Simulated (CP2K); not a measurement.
**GFN2-xTB run of BSiH4SeCl (SMILES [SiH3][Se]BCl)**

Aim: the vertical electron affinity of BSiH4SeCl at GFN2-xTB, from 2 runs. 

Program for the calculation: CP2K 2026.2.

1 further run of the same task is left out (set aside as unsound or not needed).

## 1. The molecule

BSiH4SeCl has 8 atoms, charge 0, and is taken as a singlet. SMILES: `[SiH3][Se]BCl`. The shape comes from GFN2-xTB, which is rough for such elements, and wasn't checked as a minimum. This is one conformer, not always the lowest.

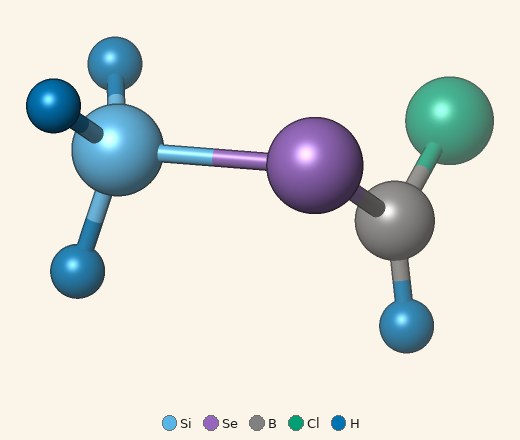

Viewed from a chosen angle; silicon blue, selenium purple, boron grey, chlorine teal, hydrogen blue.

## 2. Energy and gradient at GFN2-xTB

File run.inp:

```
&FORCE_EVAL
 METHOD Quickstep
 &DFT
  CHARGE 0
  MULTIPLICITY 1
  &QS
   METHOD XTB
   EPS_DEFAULT 1.0E-10
   &XTB
    GFN_TYPE TBLITE
    &TBLITE
     METHOD GFN2
    &END TBLITE
    CHECK_ATOMIC_CHARGES F
   &END XTB
  &END QS
  &POISSON
   PERIODIC NONE
   POISSON_SOLVER ANALYTIC
  &END POISSON
  &SCF
   SCF_GUESS ATOMIC
   EPS_SCF 1.0E-06
   MAX_SCF 150
   ADDED_MOS 4
   &DIAGONALIZATION
    ALGORITHM STANDARD
   &END DIAGONALIZATION
   &MIXING
    METHOD DIRECT_P_MIXING
    ALPHA 0.4
   &END MIXING
  &END SCF
  &PRINT
   &MOMENTS
    PERIODIC F
    REFERENCE COM
    MAX_MOMENT 1
   &END MOMENTS
   &MO ON
    ENERGIES T
    OCCUPATION_NUMBERS T
    NDIGITS 6
    &EACH
     QS_SCF 0
    &END EACH
    ADD_LAST NUMERIC
   &END MO
   &HIRSHFELD OFF
   &END HIRSHFELD
  &END PRINT
 &END DFT
 &SUBSYS
  &CELL
   ABC [angstrom] 16.4 16.4 14.9
   PERIODIC NONE
  &END CELL
  &COORD
   SCALED T
   Si   0.42618354   0.57032713   0.45991980
   Se   0.45227561   0.51429848   0.59801577
   B    0.53284207   0.43305152   0.56328020
   Cl   0.63282622   0.45551738   0.55893591
   H    0.39282073   0.50662104   0.40198423
   H    0.36717378   0.63331982   0.48205067
   H    0.50211220   0.60234238   0.42268691
   H    0.51116585   0.36668018   0.54639698
  &END COORD
 &END SUBSYS
 &PRINT
  &FORCES ON
  &END FORCES
 &END PRINT
&END FORCE_EVAL
&GLOBAL
 PROJECT_NAME run
 RUN_TYPE ENERGY_FORCE
 PRINT_LEVEL MEDIUM
&END GLOBAL
```

On the command line:

```
$ OMP_NUM_THREADS=1 cp2k.psmp -i run.inp -o run.out
```

The log of the run:

```text
CP2K| version string:                                       CP2K version 2026.2
[...]
 GLOBAL| Method name                                                        CP2K
[...]
 GLOBAL| Run type                                                   ENERGY_FORCE
[...]
                             - Atoms:                                          8
[...]
                             - Spherical basis functions:                     35
[...]
 Number of electrons:                                                         24
[...]
  *** SCF run converged in    20 steps ***
[...]
  Fermi energy:                                                -0.31943680629988
[...]
 TB_DIPOLE| Moment [Debye]         -1.37639395       0.96751865      -3.36786986
 TB_DIPOLE| Derivative [a.u.]       0.00000000       0.00000000       0.00000000
[...]
 ENERGY| Total FORCE_EVAL ( QS ) energy [hartree]            -12.795526311204476
 FORCES| Atomic forces [hartree/bohr]
 FORCES|   Atom     x               y               z               |f|
 FORCES|      1  1.20133855E-04 -1.65518593E-04 -2.49399582E-04   3.22534803E-04
 FORCES|      2  9.48778334E-06  4.76311448E-06  2.39358370E-04   2.39593687E-04
 FORCES|      3  7.29618033E-05 -1.56202522E-04 -2.44954386E-04   2.99541823E-04
 FORCES|      4 -1.73229643E-04  2.97452352E-04 -1.64811163E-04   3.81640054E-04
 FORCES|      5  1.08676324E-04  1.93215095E-06 -9.05648937E-05   1.41478891E-04
 FORCES|      6 -1.76338400E-04  2.58673419E-04  1.21439202E-04   3.35789590E-04
 FORCES|      7  1.10016821E-04 -3.56530270E-05  1.25180770E-04   1.70426126E-04
 FORCES|      8 -7.17085433E-05 -2.05446895E-04  2.63751682E-04   3.41929074E-04
 FORCES| Sum     8.74951153E-17 -6.60279123E-17  1.28857428E-16
 FORCES| Total atomic force                                       1.69172448E-16
[...]
```

Run time: 0.3 s. Hardware: 1 thread of Arm Neoverse V1, shared host.

## 3. The doublet anion

File mol.inp:

```
&GLOBAL
 PROJECT_NAME mol
 RUN_TYPE ENERGY_FORCE
 PRINT_LEVEL MEDIUM
&END

&FORCE_EVAL
 METHOD Quickstep
 &DFT
  CHARGE -1
  MULTIPLICITY 2
  UKS T
  &QS
   METHOD XTB
   EPS_DEFAULT 1.0E-10
   &XTB
    GFN_TYPE TBLITE
    &TBLITE
     METHOD GFN2
    &END
    CHECK_ATOMIC_CHARGES F
   &END
  &END
  &POISSON
   PERIODIC NONE
   POISSON_SOLVER ANALYTIC
  &END
  &SCF
   SCF_GUESS ATOMIC
   EPS_SCF 1.0E-06
   MAX_SCF 150
   ADDED_MOS 2
   &DIAGONALIZATION
    ALGORITHM STANDARD
   &END
   &MIXING
    METHOD DIRECT_P_MIXING
    ALPHA 0.4
   &END
  &END
  &PRINT
   &MOMENTS
    PERIODIC F
    REFERENCE COM
    MAX_MOMENT 1
   &END
   &MO ON
    ENERGIES T
    OCCUPATION_NUMBERS T
    NDIGITS 6
    &EACH
     QS_SCF 0
    &END
    ADD_LAST NUMERIC
   &END
   &HIRSHFELD OFF
   &END
  &END
 &END
 &SUBSYS
  &CELL
   ABC [angstrom] 16.4 16.4 14.9
   PERIODIC NONE
  &END
  &COORD
   SCALED T
   Si   0.42618354   0.57032713   0.45991980
   Se   0.45227561   0.51429848   0.59801577
   B    0.53284207   0.43305152   0.56328020
   Cl   0.63282622   0.45551738   0.55893591
   H    0.39282073   0.50662104   0.40198423
   H    0.36717378   0.63331982   0.48205067
   H    0.50211220   0.60234238   0.42268691
   H    0.51116585   0.36668018   0.54639698
  &END
 &END
 &PRINT
  &FORCES ON
  &END
 &END
&END
```

On the command line:

```
$ OMP_NUM_THREADS=1 cp2k.psmp mol.inp > mol.out
```

The log of the run:

```text
CP2K| version string:                                       CP2K version 2026.2
[...]
 GLOBAL| Method name                                                        CP2K
[...]
 GLOBAL| Run type                                                   ENERGY_FORCE
[...]
                             - Atoms:                                          8
[...]
                             - Spherical basis functions:                     35
[...]
 Number of electrons:                                                         13
[...]
  *** SCF run converged in    25 steps ***
[...]
  Fermi energy:                                                -0.07172604260302
[...]
 TB_DIPOLE| Moment [Debye]         -1.37840493       1.53059365      -2.20187071
 TB_DIPOLE| Derivative [a.u.]       0.00000000       0.00000000       0.00000000
[...]
 ENERGY| Total FORCE_EVAL ( QS ) energy [hartree]            -12.976734141597396
 FORCES| Atomic forces [hartree/bohr]
 FORCES|   Atom     x               y               z               |f|
 FORCES|      1 -5.68744438E-03  9.00231361E-03 -8.53306896E-03   1.36455832E-02
 FORCES|      2  5.34187478E-03 -8.87845670E-03  9.32454409E-03   1.39395029E-02
 FORCES|      3 -3.36974167E-02 -7.36818872E-03  6.71758414E-03   3.51415998E-02
 FORCES|      4  3.75894769E-02  7.94448953E-03 -1.93324917E-03   3.84684434E-02
 FORCES|      5 -6.87627358E-04  6.41176846E-04 -7.25734356E-05   9.42977219E-04
 FORCES|      6 -9.61695282E-04  2.26898890E-03 -5.35085039E-03   5.89107531E-03
 FORCES|      7 -9.48927041E-04  5.72681214E-04  4.10477793E-04   1.18191299E-03
 FORCES|      8 -9.48240853E-04 -4.18300470E-03 -5.62864064E-04   4.32591088E-03
 FORCES| Sum     1.54281969E-16 -3.03576608E-17 -3.41523684E-17
 FORCES| Total atomic force                                       1.60906488E-16
[...]
```

Wall time 0.34 s (1 thread of Arm Neoverse V1, shared host).

## 4. What came out

Level: GFN2-xTB.

| quantity | value |
| --- | --- |
| singlet BSiH4SeCl: total energy | -12.79553 Eh |
| singlet BSiH4SeCl: dipole moment (from atomic charges alone) | 3.76 D |
| singlet BSiH4SeCl: HOMO energy | -10.35 eV |
| singlet BSiH4SeCl: LUMO energy | -7.80 eV |
| singlet BSiH4SeCl: HOMO–LUMO gap | 2.55 eV |
| singlet BSiH4SeCl: largest force on an atom | 0.020 eV/Å |
| doublet anion: total energy | -12.97673 Eh |
| doublet anion: HOMO energy (highest over α and β) | -2.18 eV |
| doublet anion: LUMO energy (lowest over α and β) | -1.73 eV |
| doublet anion: largest force on an atom | 1.978 eV/Å |
| vertical electron affinity (to the doublet anion) | 4.931 eV |

At fixed nuclei the extra electron is bound by 4.93 eV (114 kcal/mol). A minimal valence basis can't be trusted even for the sign of an electron affinity. No empirical shift is applied, and without it xTB methods put this difference several eV too high. The dipole (singlet BSiH4SeCl) comes from point charges on the atoms alone, without atomic dipoles, so it is partial.
